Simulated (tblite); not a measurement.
# Geometry relaxation of C5H12OSi2 (part 1 of 3)

- system: C5H12OSi2, SMILES C#C[SiH2]O[SiH2]C(C)C
- method: GFN2-xTB geometry optimisation, gas phase (tblite 0.8.0)

It belongs to a series of runs on one base structure; here: constitutional isomer.

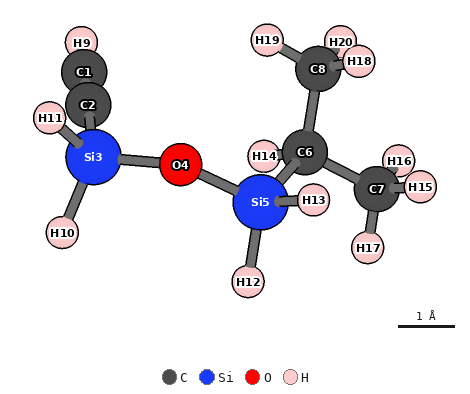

Figure 1. The starting structure (ball-and-stick view, seen at a tilt; atoms are numbered from 1 in the order of the input).

## Input
```
{"job": {"kind": "relax", "xc": "GFN2-xTB", "basis": "xTB"}, "charge": 0, "multiplicity": 1}
C      2.759100     0.922900     1.985200
C      2.746900     0.598200     0.822100
Si     2.748200     0.072500    -0.964700
O      1.212200     0.041300    -1.617600
Si    -0.219900    -0.764800    -1.366400
C     -1.101200    -0.260700     0.239800
C     -2.389600    -1.044700     0.482100
C     -1.379400     1.249000     0.330000
H      2.754900     1.218900     3.011300
H      3.345400    -1.269700    -1.099900
H      3.554400     1.020700    -1.765700
H      0.037800    -2.226100    -1.348600
H     -1.123000    -0.472100    -2.506800
H     -0.398000    -0.510600     1.052000
H     -3.140100    -0.837900    -0.289100
H     -2.833500    -0.778000     1.464600
H     -2.201700    -2.124400     0.501300
H     -2.079300     1.559800    -0.461200
H     -0.468600     1.837800     0.230300
H     -1.829600     1.500300     1.298300
```

The first line tells a small driver script what to run in tblite; the rest is the geometry in Å.

Command:
```bash
OMP_NUM_THREADS=1 python <driver script> task.json out
```

## What the program printed
```
step      E/eV     max force
  0    -663.21963    0.855
  1    -663.25827    0.653
  2    -663.27572    1.890
  3    -663.29847    0.951
  4    -663.31623    0.585
  5    -663.34161    0.262
  6    -663.34978    0.275
  7    -663.36402    0.197
  8    -663.37066    0.212
  9    -663.37654    0.153
 10    -663.38083    0.150
 11    -663.38517    0.134
 12    -663.38842    0.132
 13    -663.39065    0.095
 14    -663.39211    0.086
 15    -663.39320    0.071
 16    -663.39403    0.083
 17    -663.39468    0.061
 18    -663.39532    0.053
 19    -663.39605    0.061
 20    -663.39683    0.064
 21    -663.39760    0.080
 22    -663.39835    0.082
 23    -663.39916    0.067
 24    -663.40007    0.062
 25    -663.40103    0.070
 26    -663.40192    0.084
 27    -663.40277    0.079
 28    -663.40369    0.078
 29    -663.40465    0.068
 30    -663.40546    0.064
 31    -663.40601    0.066
 32    -663.40645    0.061
 33    -663.40697    0.071
 34    -663.40763    0.077
 35    -663.40829    0.063
 36    -663.40880    0.047
 37    -663.40921    0.045
 38    -663.40961    0.056
 39    -663.41001    0.048
 40    -663.41031    0.033
 41    -663.41049    0.033
 42    -663.41065    0.033
 43    -663.41086    0.037
 44    -663.41110    0.044
 45    -663.41135    0.034
 46    -663.41156    0.024
 47    -663.41171    0.021
 48    -663.41184    0.025
 49    -663.41195    0.024
 50    -663.41204    0.022
 51    -663.41216    0.025
 52    -663.41229    0.030
 53    -663.41242    0.030
 54    -663.41252    0.033
 55    -663.41260    0.031
 56    -663.41271    0.024
 57    -663.41289    0.036
 58    -663.41313    0.040
 59    -663.41339    0.032
 60    -663.41361    0.026
 61    -663.41377    0.027
 62    -663.41391    0.028
 63    -663.41406    0.024
 64    -663.41422    0.027
 65    -663.41441    0.030
 66    -663.41465    0.039
 67    -663.41494    0.046
 68    -663.41518    0.032
 69    -663.41536    0.028
 70    -663.41555    0.030
 71    -663.41582    0.064
 72    -663.41611    0.073
 73    -663.41661    0.075
 74    -663.41707    0.040
 75    -663.41737    0.028
 76    -663.41754    0.038
 77    -663.41781    0.050
 78    -663.41807    0.041
 79    -663.41839    0.038
 80    -663.41873    0.045
 81    -663.41917    0.044
 82    -663.41969    0.052
 83    -663.42021    0.044
 84    -663.42063    0.052
 85    -663.42075    0.041
 86    -663.42107    0.032
 87    -663.42120    0.026
 88    -663.42142    0.020
 89    -663.42157    0.024
 90    -663.42176    0.023
 91    -663.42185    0.017
 92    -663.42190    0.015
 93    -663.42195    0.016
 94    -663.42203    0.028
 95    -663.42217    0.036
 96    -663.42235    0.035
 97    -663.42252    0.028
 98    -663.42264    0.023
 99    -663.42273    0.021
100    -663.42285    0.024
101    -663.42298    0.026
102    -663.42309    0.019
103    -663.42316    0.017
104    -663.42322    0.015
105    -663.42328    0.017
106    -663.42333    0.031
107    -663.42333    0.074
108    -663.42337    0.010
109    -663.42338    0.013
110    -663.42342    0.026
111    -663.42345    0.026
112    -663.42348    0.014
113    -663.42350    0.013
114    -663.42351    0.012
115    -663.42353    0.015
116    -663.42355    0.012
117    -663.42357    0.012
118    -663.42359    0.014
119    -663.42361    0.017
120    -663.42364    0.016
121    -663.42366    0.008
```

## Trajectory as extended XYZ (Å, eV, eV/Å), 24 of the 122 frames kept, from step=0 to step=121
```
20
Properties=species:S:1:pos:R:3:forces:R:3 step=0 energy=-663.21963
C     2.7591    0.9229    1.9852   -0.0580   0.0010  -0.0630
C     2.7469    0.5982    0.8221   -0.0920   0.0480   0.3120
Si    2.7482    0.0725   -0.9647   -0.2830   0.0200  -0.4780
O     1.2122    0.0413   -1.6176    0.0380  -0.4740   0.7110
Si   -0.2199   -0.7648   -1.3664    0.1390   0.0350  -0.5990
C    -1.1012   -0.2607    0.2398    0.2440   0.2630   0.3330
C    -2.3896   -1.0447    0.4821   -0.2620  -0.0900   0.3970
C    -1.3794    1.2490    0.3300   -0.2720  -0.0290  -0.0900
H     2.7549    1.2189    3.0113    0.0240  -0.1520  -0.5300
H     3.3454   -1.2697   -1.0999   -0.1930   0.0940   0.1290
H     3.5544    1.0207   -1.7657   -0.4070  -0.0530   0.1200
H     0.0378   -2.2261   -1.3486    0.0760   0.3180   0.0450
H    -1.1230   -0.4721   -2.5068    0.4410   0.1060   0.1420
H    -0.3980   -0.5106    1.0520   -0.1920   0.0780   0.0450
H    -3.1401   -0.8379   -0.2891    0.2520  -0.0330   0.1510
H    -2.8335   -0.7780    1.4646    0.2490  -0.0700  -0.5480
H    -2.2017   -2.1244    0.5013   -0.0110   0.2710  -0.1010
H    -2.0793    1.5598   -0.4612    0.2460  -0.1240   0.2780
H    -0.4686    1.8378    0.2303    0.0090  -0.1270  -0.0550
H    -1.8296    1.5003    1.2983    0.0520  -0.0820  -0.2010
20
Properties=species:S:1:pos:R:3:forces:R:3 step=5 energy=-663.34161
C     2.7494    0.9187    1.9604   -0.0230   0.0210   0.0710
C     2.7308    0.5881    0.8039   -0.0180   0.0580   0.2070
Si    2.7356    0.0686   -0.9688   -0.0190  -0.0670  -0.1470
O     1.2063   -0.0115   -1.5372   -0.0130   0.0560   0.0310
Si   -0.2300   -0.7650   -1.3706   -0.0500  -0.0110  -0.0150
C    -1.0876   -0.2568    0.2463   -0.0090   0.0750   0.2380
C    -2.3732   -1.0393    0.4836   -0.2060  -0.1040   0.1250
C    -1.3780    1.2409    0.3301   -0.0460   0.0660  -0.0320
H     2.7587    1.2088    2.9762   -0.0030  -0.0320  -0.1310
H     3.3168   -1.2629   -1.0801    0.0360  -0.1790   0.0410
H     3.4906    1.0313   -1.7647   -0.1980   0.1250  -0.0990
H     0.0532   -2.1951   -1.3440    0.0230  -0.1720   0.0120
H    -1.0681   -0.4389   -2.5220    0.1660   0.1570  -0.0920
H    -0.4101   -0.4985    1.0745    0.0430   0.0130   0.0220
H    -3.1154   -0.8353   -0.2837    0.0380   0.0650  -0.1100
H    -2.8218   -0.7726    1.4445    0.0890   0.0040  -0.0630
H    -2.1945   -2.1118    0.4889    0.0750  -0.0120  -0.0180
H    -2.0704    1.5488   -0.4519    0.0080  -0.0420  -0.0300
H    -0.4656    1.8205    0.2221    0.0680   0.0070  -0.0050
H    -1.8318    1.4946    1.2895    0.0380  -0.0300  -0.0060
20
Properties=species:S:1:pos:R:3:forces:R:3 step=11 energy=-663.38517
C     2.7386    0.9181    1.9559    0.0130   0.0120   0.0660
C     2.7249    0.5830    0.8009    0.0540  -0.0350  -0.0270
Si    2.7322    0.0471   -0.9788   -0.0040   0.0200   0.1160
O     1.1910   -0.0181   -1.5017    0.0590  -0.0330  -0.0370
Si   -0.2395   -0.7804   -1.3595    0.0450   0.0240   0.0850
C    -1.0867   -0.2577    0.2702    0.0800  -0.0160  -0.0530
C    -2.3773   -1.0427    0.4890    0.0800   0.0270  -0.0050
C    -1.3745    1.2430    0.3299    0.0350  -0.0580  -0.0080
H     2.7567    1.2102    2.9701   -0.0300  -0.0150  -0.1000
H     3.3129   -1.3022   -1.0595   -0.0270   0.1300  -0.0160
H     3.3845    1.0700   -1.7996   -0.1030  -0.0740  -0.0120
H     0.0528   -2.2193   -1.3399   -0.0830   0.0260  -0.0120
H    -0.9817   -0.3707   -2.5510    0.0430   0.0180   0.0200
H    -0.4038   -0.4886    1.1001   -0.0450  -0.0080  -0.0500
H    -3.0906   -0.8202   -0.3034   -0.0050  -0.0280   0.0600
H    -2.8222   -0.7742    1.4467   -0.0630  -0.0480  -0.0330
H    -2.1782   -2.1121    0.4817   -0.0590   0.0110   0.0190
H    -2.0646    1.5337   -0.4605    0.0180   0.0050   0.0150
H    -0.4550    1.8133    0.2172   -0.0090   0.0030  -0.0110
H    -1.8245    1.5003    1.2889    0.0000   0.0390  -0.0170
20
Properties=species:S:1:pos:R:3:forces:R:3 step=16 energy=-663.39403
C     2.7395    0.9170    1.9585    0.0080   0.0010   0.0080
C     2.7378    0.5770    0.8059    0.0180  -0.0040   0.0130
Si    2.7304    0.0478   -0.9676    0.0030   0.0100  -0.0420
O     1.1983   -0.0251   -1.5046   -0.0180  -0.0450   0.0180
Si   -0.2315   -0.7802   -1.3516   -0.0240  -0.0120  -0.0210
C    -1.0813   -0.2592    0.2724   -0.0140  -0.0150   0.0010
C    -2.3726   -1.0431    0.4902   -0.0150  -0.0070  -0.0120
C    -1.3682    1.2405    0.3283    0.0070   0.0070   0.0010
H     2.7482    1.2136    2.9664   -0.0160   0.0280   0.0770
H     3.3132   -1.2909   -1.0586    0.0440  -0.0060  -0.0060
H     3.3364    1.0667   -1.8153    0.0230   0.0330  -0.0390
H     0.0300   -2.2245   -1.3413   -0.0480   0.0250  -0.0020
H    -0.9488   -0.3492   -2.5492   -0.0130   0.0090   0.0080
H    -0.4029   -0.4914    1.1017    0.0130  -0.0130   0.0260
H    -3.0864   -0.8209   -0.2998   -0.0130  -0.0070  -0.0220
H    -2.8332   -0.7832    1.4421    0.0070   0.0200   0.0240
H    -2.1846   -2.1137    0.4846    0.0060  -0.0160  -0.0050
H    -2.0585    1.5297   -0.4617    0.0080  -0.0010  -0.0160
H    -0.4511    1.8136    0.2131    0.0170  -0.0080  -0.0160
H    -1.8198    1.5081    1.2837    0.0060   0.0020   0.0060
20
Properties=species:S:1:pos:R:3:forces:R:3 step=21 energy=-663.39760
C     2.7434    0.9188    1.9680   -0.0090   0.0030  -0.0200
C     2.7524    0.5740    0.8153   -0.0100   0.0330  -0.0090
Si    2.7347    0.0551   -0.9686    0.0330   0.0030   0.0400
O     1.2013   -0.0480   -1.4983    0.0320   0.0090   0.0370
Si   -0.2392   -0.7800   -1.3504    0.0060   0.0050  -0.0110
C    -1.0818   -0.2633    0.2760   -0.0170   0.0150   0.0060
C    -2.3757   -1.0457    0.4897   -0.0060   0.0070   0.0170
C    -1.3622    1.2386    0.3266   -0.0080  -0.0030  -0.0020
H     2.7369    1.2213    2.9782    0.0040  -0.0260  -0.0600
H     3.3317   -1.2791   -1.0625    0.0400   0.0210  -0.0040
H     3.3227    1.0742   -1.8358   -0.0130  -0.0050   0.0380
H    -0.0030   -2.2231   -1.3438   -0.0190  -0.0770  -0.0120
H    -0.9446   -0.3351   -2.5476   -0.0410   0.0250  -0.0160
H    -0.4027   -0.4981    1.1065   -0.0320   0.0010  -0.0200
H    -3.0892   -0.8259   -0.3028    0.0180   0.0040   0.0140
H    -2.8346   -0.7815    1.4425   -0.0030  -0.0070  -0.0150
H    -2.1882   -2.1176    0.4849    0.0000   0.0240   0.0100
H    -2.0505    1.5268   -0.4665    0.0060  -0.0100   0.0060
H    -0.4430    1.8085    0.2048    0.0010  -0.0280   0.0110
H    -1.8137    1.5127    1.2807    0.0190   0.0070  -0.0080
20
Properties=species:S:1:pos:R:3:forces:R:3 step=26 energy=-663.40192
C     2.7436    0.9230    1.9701   -0.0120   0.0140  -0.0010
C     2.7661    0.5843    0.8167   -0.0060   0.0190  -0.0310
Si    2.7503    0.0616   -0.9624   -0.0330  -0.0350  -0.0380
O     1.2117   -0.0803   -1.4690   -0.0350  -0.0340  -0.0090
Si   -0.2464   -0.7854   -1.3553   -0.0080  -0.0350   0.0320
C    -1.0865   -0.2673    0.2763    0.0200  -0.0210  -0.0190
C    -2.3806   -1.0454    0.4922   -0.0010  -0.0020  -0.0150
C    -1.3559    1.2350    0.3236    0.0170  -0.0050  -0.0110
H     2.7246    1.2228    2.9786    0.0090  -0.0020   0.0180
H     3.3767   -1.2566   -1.0680    0.0460  -0.0040   0.0040
H     3.3024    1.0863   -1.8444    0.0050   0.0250   0.0340
H    -0.0547   -2.2419   -1.3545   -0.0030   0.0550  -0.0410
H    -0.9531   -0.3071   -2.5466    0.0500  -0.0150   0.0660
H    -0.4132   -0.5061    1.1084    0.0280  -0.0010  -0.0090
H    -3.0889   -0.8289   -0.3040   -0.0370   0.0140  -0.0040
H    -2.8401   -0.7794    1.4428   -0.0220   0.0070   0.0050
H    -2.1910   -2.1158    0.4898   -0.0080  -0.0190   0.0180
H    -2.0405    1.5212   -0.4722   -0.0160   0.0290   0.0040
H    -0.4295    1.7905    0.1981    0.0150   0.0170  -0.0040
H    -1.8001    1.5221    1.2766   -0.0080  -0.0090   0.0000
20
Properties=species:S:1:pos:R:3:forces:R:3 step=32 energy=-663.40645
C     2.7387    0.9322    1.9662    0.0020  -0.0010  -0.0090
C     2.7774    0.6037    0.8102   -0.0250  -0.0200   0.0000
Si    2.7594    0.0598   -0.9627    0.0190   0.0100  -0.0060
O     1.2189   -0.1364   -1.4390    0.0360  -0.0350  -0.0340
Si   -0.2576   -0.7998   -1.3469    0.0300  -0.0150  -0.0320
C    -1.0911   -0.2753    0.2786   -0.0060  -0.0010   0.0060
C    -2.3898   -1.0454    0.4938   -0.0210   0.0020   0.0140
C    -1.3438    1.2300    0.3172   -0.0100   0.0190   0.0140
H     2.7143    1.2223    2.9774    0.0070   0.0160   0.0140
H     3.4472   -1.2291   -1.0721   -0.0080   0.0160   0.0020
H     3.2704    1.1106   -1.8402   -0.0070   0.0090   0.0080
H    -0.1149   -2.2563   -1.3866    0.0250  -0.0260  -0.0200
H    -0.9407   -0.2736   -2.5257   -0.0080   0.0090  -0.0260
H    -0.4153   -0.5160    1.1074    0.0030  -0.0020   0.0290
H    -3.0981   -0.8295   -0.3033    0.0000  -0.0020  -0.0100
H    -2.8537   -0.7741    1.4404   -0.0130   0.0230   0.0360
H    -2.2024   -2.1165    0.5011   -0.0240  -0.0070  -0.0030
H    -2.0294    1.5246   -0.4750    0.0030   0.0000  -0.0150
H    -0.4110    1.7744    0.1874    0.0000   0.0080  -0.0010
H    -1.7838    1.5269    1.2685   -0.0020  -0.0040   0.0340
20
Properties=species:S:1:pos:R:3:forces:R:3 step=37 energy=-663.40921
C     2.7363    0.9389    1.9634    0.0000  -0.0040   0.0140
C     2.7707    0.6069    0.8083   -0.0140  -0.0120   0.0160
Si    2.7684    0.0622   -0.9641   -0.0150   0.0040   0.0040
O     1.2362   -0.1886   -1.4409    0.0000  -0.0130  -0.0100
Si   -0.2578   -0.8130   -1.3484   -0.0110   0.0130   0.0030
C    -1.0934   -0.2812    0.2816    0.0030  -0.0010  -0.0120
C    -2.4002   -1.0420    0.5007    0.0120   0.0040  -0.0150
C    -1.3388    1.2282    0.3184    0.0100  -0.0200  -0.0090
H     2.7131    1.2276    2.9759    0.0040   0.0140  -0.0130
H     3.4880   -1.2077   -1.0737    0.0100   0.0030  -0.0030
H     3.2519    1.1328   -1.8330   -0.0080   0.0070  -0.0050
H    -0.1352   -2.2716   -1.4178    0.0050   0.0060   0.0070
H    -0.9329   -0.2539   -2.5195    0.0030  -0.0070  -0.0020
H    -0.4185   -0.5215    1.1134   -0.0290  -0.0050  -0.0170
H    -3.1045   -0.8304   -0.3018    0.0010   0.0390   0.0120
H    -2.8657   -0.7622    1.4464    0.0270   0.0040  -0.0360
H    -2.2238   -2.1156    0.5090    0.0040   0.0110   0.0340
H    -2.0203    1.5282   -0.4763   -0.0180  -0.0260   0.0270
H    -0.4043    1.7691    0.1823    0.0060  -0.0110   0.0340
H    -1.7742    1.5263    1.2730    0.0100  -0.0040  -0.0280
20
Properties=species:S:1:pos:R:3:forces:R:3 step=42 energy=-663.41065
C     2.7342    0.9422    1.9640   -0.0060   0.0010   0.0030
C     2.7649    0.6058    0.8102   -0.0070  -0.0020  -0.0020
Si    2.7722    0.0651   -0.9637   -0.0020  -0.0090   0.0080
O     1.2489   -0.2355   -1.4370   -0.0120   0.0150  -0.0030
Si   -0.2608   -0.8206   -1.3499    0.0020  -0.0170  -0.0120
C    -1.0941   -0.2872    0.2805    0.0140  -0.0090  -0.0090
C    -2.4050   -1.0386    0.5007   -0.0020   0.0110  -0.0010
C    -1.3312    1.2223    0.3169   -0.0010   0.0010   0.0080
H     2.7105    1.2369    2.9742    0.0030   0.0100   0.0060
H     3.5244   -1.1856   -1.0762    0.0120   0.0070  -0.0060
H     3.2268    1.1504   -1.8318   -0.0140  -0.0040   0.0080
H    -0.1583   -2.2799   -1.4376   -0.0090   0.0080   0.0140
H    -0.9235   -0.2358   -2.5160   -0.0010  -0.0090   0.0010
H    -0.4265   -0.5298    1.1155    0.0240  -0.0210  -0.0050
H    -3.1086   -0.8212   -0.3002   -0.0010  -0.0020  -0.0140
H    -2.8676   -0.7498    1.4434    0.0020   0.0270   0.0190
H    -2.2368   -2.1130    0.5224    0.0000   0.0050  -0.0160
H    -2.0170    1.5223   -0.4732    0.0050   0.0020  -0.0120
H    -0.3941    1.7592    0.1847    0.0030  -0.0040  -0.0100
H    -1.7637    1.5253    1.2700   -0.0090  -0.0130   0.0250
20
Properties=species:S:1:pos:R:3:forces:R:3 step=47 energy=-663.41171
C     2.7304    0.9439    1.9666   -0.0030   0.0090  -0.0040
C     2.7550    0.6021    0.8141   -0.0010  -0.0050   0.0030
Si    2.7701    0.0634   -0.9604   -0.0080   0.0050  -0.0110
O     1.2517   -0.2495   -1.4427    0.0010  -0.0040   0.0150
Si   -0.2612   -0.8268   -1.3543   -0.0010   0.0120   0.0010
C    -1.0907   -0.2920    0.2772   -0.0020   0.0030   0.0050
C    -2.4073   -1.0315    0.5001    0.0050  -0.0070   0.0030
C    -1.3272    1.2175    0.3193    0.0160  -0.0020  -0.0020
H     2.7125    1.2479    2.9744   -0.0030  -0.0020   0.0010
H     3.5463   -1.1724   -1.0808   -0.0120   0.0060   0.0020
H     3.2094    1.1570   -1.8257   -0.0040   0.0050   0.0090
H    -0.1683   -2.2852   -1.4401   -0.0020  -0.0190   0.0070
H    -0.9215   -0.2346   -2.5168   -0.0090  -0.0070  -0.0170
H    -0.4221   -0.5436    1.1098    0.0060   0.0070  -0.0110
H    -3.1098   -0.8131   -0.3022    0.0090   0.0030   0.0100
H    -2.8634   -0.7310    1.4435   -0.0050  -0.0070  -0.0170
H    -2.2454   -2.1065    0.5253   -0.0180  -0.0070   0.0000
H    -2.0133    1.5178   -0.4713    0.0150   0.0040   0.0140
H    -0.3900    1.7534    0.1862    0.0040   0.0150   0.0030
H    -1.7605    1.5157    1.2746    0.0130  -0.0090  -0.0120
20
Properties=species:S:1:pos:R:3:forces:R:3 step=53 energy=-663.41242
C     2.7256    0.9510    1.9666    0.0000  -0.0010   0.0080
C     2.7475    0.5989    0.8171    0.0050   0.0110   0.0010
Si    2.7671    0.0656   -0.9593   -0.0020   0.0110   0.0240
O     1.2540   -0.2731   -1.4369   -0.0110  -0.0030  -0.0120
Si   -0.2649   -0.8342   -1.3593   -0.0110  -0.0220  -0.0070
C    -1.0874   -0.2975    0.2744    0.0130   0.0010  -0.0090
C    -2.4090   -1.0279    0.5000    0.0040   0.0080  -0.0030
C    -1.3160    1.2128    0.3203   -0.0020   0.0080   0.0040
H     2.7106    1.2561    2.9744   -0.0070  -0.0020  -0.0110
H     3.5630   -1.1558   -1.0843   -0.0050  -0.0110  -0.0040
H     3.1886    1.1707   -1.8175    0.0000   0.0170  -0.0060
H    -0.1834   -2.2949   -1.4430   -0.0020   0.0080  -0.0040
H    -0.9203   -0.2350   -2.5228    0.0080  -0.0180   0.0060
H    -0.4149   -0.5524    1.1024   -0.0040  -0.0070   0.0060
H    -3.1081   -0.8044   -0.3034   -0.0050   0.0000  -0.0030
H    -2.8645   -0.7191    1.4403   -0.0040  -0.0050   0.0050
H    -2.2614   -2.1051    0.5294    0.0090   0.0060  -0.0040
H    -2.0026    1.5176   -0.4671   -0.0030   0.0100  -0.0080
H    -0.3808    1.7529    0.1893    0.0190  -0.0230   0.0000
H    -1.7482    1.5062    1.2765    0.0000   0.0110   0.0180
```

Cost: the GFN2-xTB geometry optimisation behind this (20 atoms in its input) needed 1 s (wall time) on one thread of Arm Neoverse V1, with a peak memory of 0.18 GiB. The host was shared, so the time is rough.
